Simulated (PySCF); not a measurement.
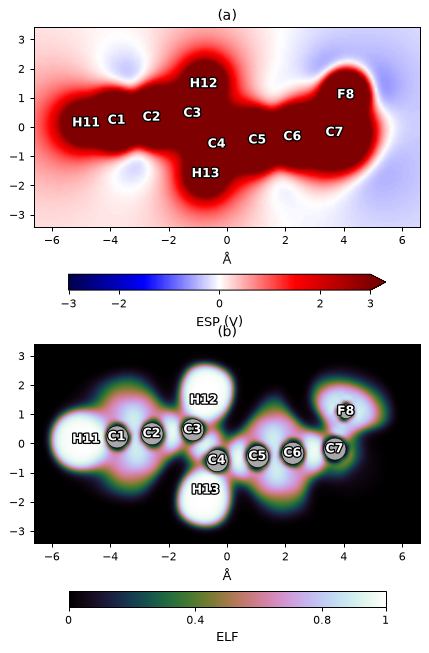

*C₇H₃F₃ (SMILES C#C/C=C/C#CC(F)(F)F). (a) electrostatic potential; (b) electron localisation function on the plane of atoms C3, C4 and H13. Grey discs cover the atomic cores in the ELF map.*

Geometry: GFN2-xTB.

Method: PBE0/pcSseg-1, SCF density, gas phase, non-relativistic (PySCF 2.14.0).

The calculation's input:

```
{"job": {"kind": "nmr", "xc": "PBE0", "basis": "pcSseg-1"}, "charge": 0, "multiplicity": 1}
C      4.161922    -0.130670     0.595442
C      3.005930    -0.133418     0.264799
C      1.659591    -0.138123    -0.130482
C      0.650439     0.093984     0.724360
C     -0.690761     0.088130     0.324528
C     -1.848201     0.083705    -0.012336
C     -3.237940     0.078489    -0.425047
F     -3.375703    -0.179391    -1.737417
F     -3.841960     1.258952    -0.201033
F     -3.961377    -0.849679     0.225934
H      5.171664    -0.128422     0.880670
H      1.465644    -0.340441    -1.176277
H      0.836363     0.297371     1.770540
```

Launched as:

```sh
OMP_NUM_THREADS=1 python probes_run.py task.json out
```

### Describe what can be read from this map.

The plane passes through C, F and H nuclei. C–C (1.20 Å): the ELF peaks at about 0.85 between the atoms: a multiple bond. C–F (1.34 Å): the ELF peaks at about 0.85 between the atoms (a polar covalent bond). C–H (1.05 Å): the ELF climbs to about 1 towards the hydrogen, as it does in any bond to H; an ordinary covalent bond to hydrogen. C–C (1.34 Å): the ELF peaks at about 0.95 between the atoms: a short, multiple covalent bond. The ELF also peaks beside F8, away from the bonds: lone-pair regions. Outside the dense part of the molecule the potential is most negative (−0.6 V) near F8.

Cost: the PBE0/pcSseg-1 NMR shielding run behind this (13 atoms in its input) needed 22 s of wall time on one thread of Intel Xeon 6975P-C, with a peak memory of 0.81 GiB. The host was shared, so the time is rough.
